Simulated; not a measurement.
# GeO2: what the fields show

The calculation's input:

```
crystal:
  periodic: [false, false, false]
  atoms:
    - {symbol: Ge, position_ang: [0.000097, -0.000416, -0.000733]}
    - {symbol: O, position_ang: [-1.411130, -0.745438, 0.232532]}
    - {symbol: O, position_ang: [1.411034, 0.745843, -0.231799]}
basis:
  gaussian: {orbitals: def2-TZVP, initial_orbitals: start.molden}
hamiltonian: {xc: pbe0, dispersion: d4}
output: {orbitals: {seedname: orbitals}}
```

Command:

```sh
dft run in.yaml --threads 4 --pin off --events-out ev --progress --plain --max-ram 3916MiB
```

Geometry: PBE0-D4/def2-TZVP.

Level of theory: RKS PBE0-D4/def2-TZVP.

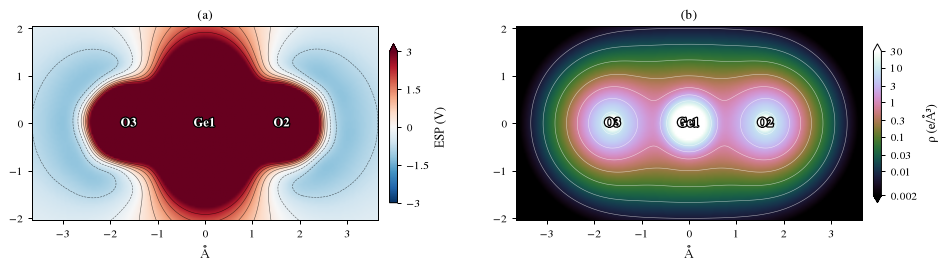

Figure 1. (a) molecular electrostatic potential; (b) total electron density on a plane that holds the molecular axis.

> What do the fields say about this system?

- The plane passes through Ge and O nuclei.
- Ge–O (1.61 Å): ρ at the midpoint is about 1.4 e/Å³.
- In this plane, outside the dense part of the molecule, the potential is most negative (−1.2 V) near O2 and O3.

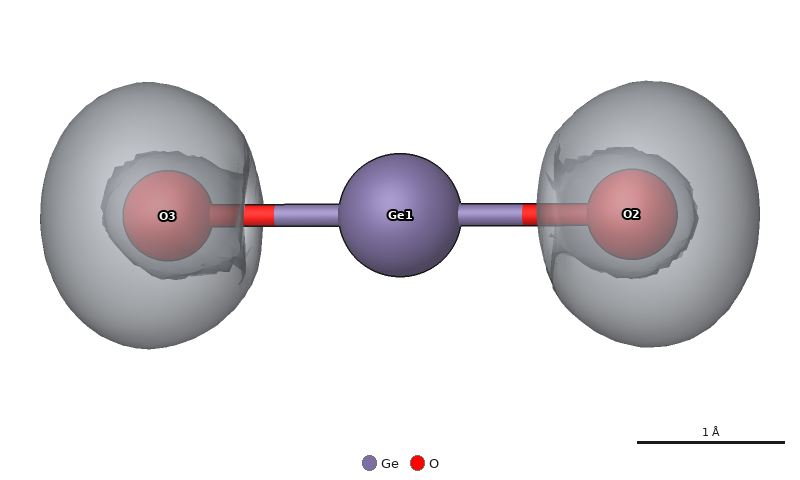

Figure 2. Isosurface of the electron localisation function at 0.75 (grey), seen from one side. Core shells and regions of very low density are left out.

> Describe the localisation domains.

The surface consists of two regions wrapped around O (the valence shell of each). Along the contacts the grid gives the following. Ge–O (1.61 Å): the ELF peaks at about 0.75 in the valence shell of O, 0.5 Å from its nucleus, and is about 0.30 at the midpoint.

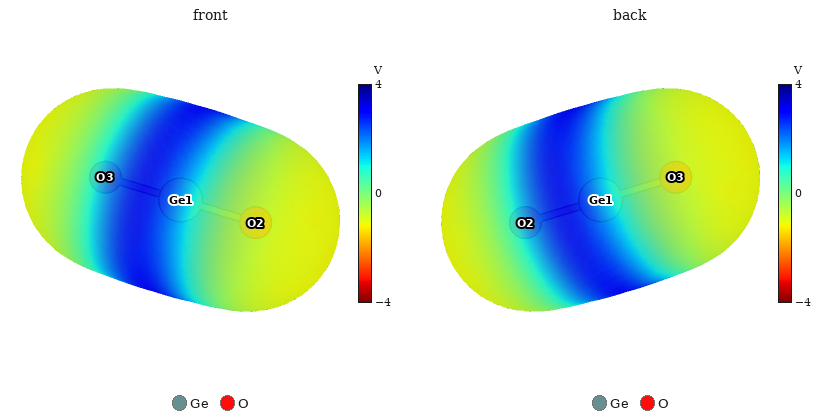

Figure 3. The molecular electrostatic potential painted on the density surface at 0.002 e/bohr³, seen from the front and from behind; the colour scale runs from red (negative) to blue (positive).

> Which sites attract a positive test charge, and which a negative one?

A positive charge is drawn to the negative regions and a negative charge to the positive ones. The most negative region (about −1.1 V, or −25 kcal/mol for a unit charge) lies over O2 and O3, the most positive (about +3.0 V, or +69 kcal/mol for a unit charge) over Ge1.

Timing: the PBE0-D4/def2-TZVP single point behind this (3 atoms in its input) took 0.85 s of wall time on 4 threads of Arm Neoverse V2. The host was shared, so the time is rough. The program was a development build.
